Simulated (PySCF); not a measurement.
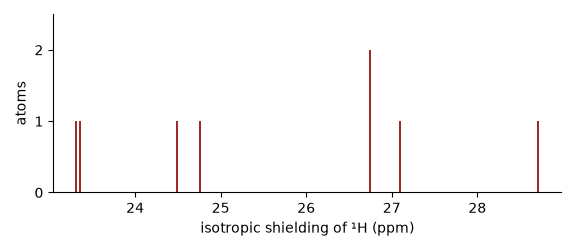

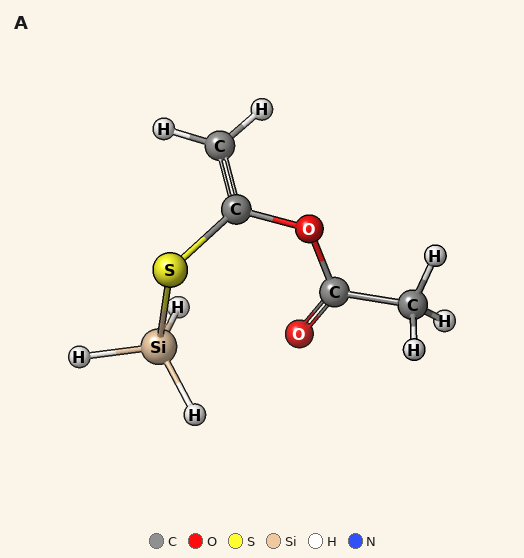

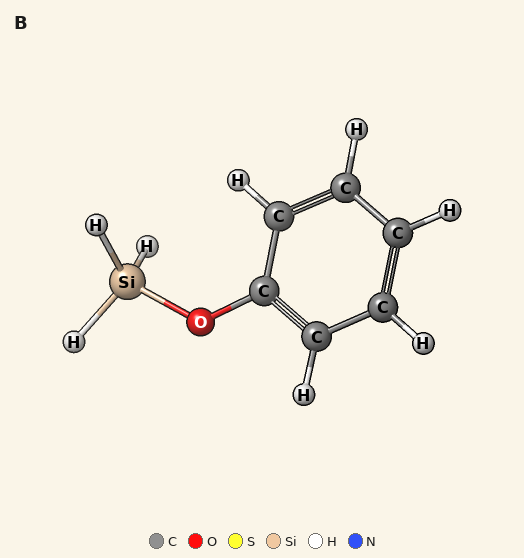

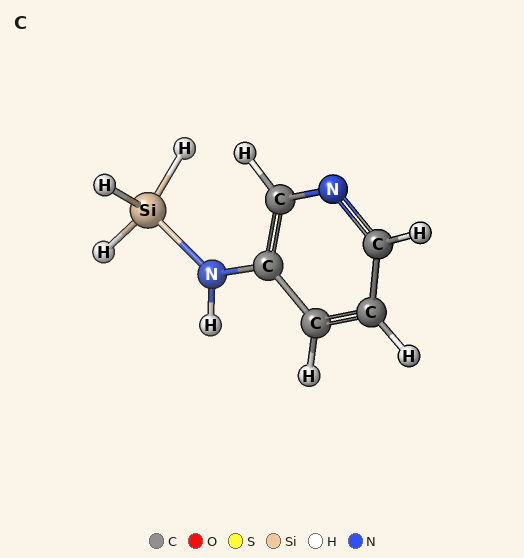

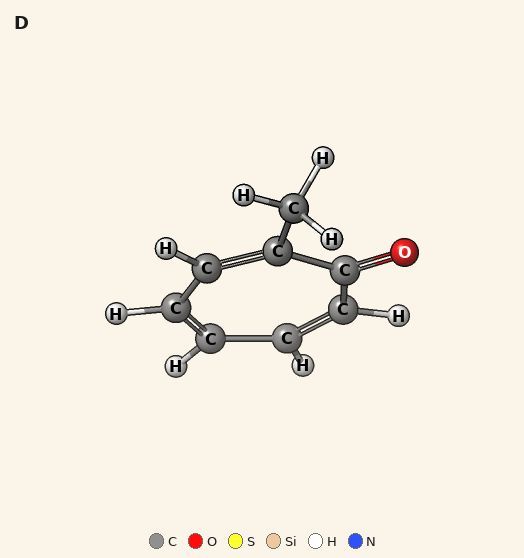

The sticks are computed shieldings of one of the molecules, for one fixed geometry (GFN2-xTB) with near-equal lines merged to their mean. Low shielding means a high chemical shift. Method: GIAO PBE0/pcSseg-1 NMR shielding, non-relativistic, gas phase (PySCF 2.14.0).

Match the spectrum to a structure.

Answer. C, `[SiH3]Nc1cccnc1`. Its 8 H atoms give lines at 23.31, 23.35, 24.48, 24.76, 26.74 (2 atoms), 27.10, 28.71 ppm.

The geometry is semi-empirical. Around Si such bond lengths and angles can be off by a tenth of an ångström or more and by several degrees, and values that hang on the shape move with them.

Timing: 4 timed runs behind this (PBE0/pcSseg-1 NMR shielding; inputs of 16 to 17 atoms) took 24 to 28 s of wall time each, on one thread (processor not recorded).
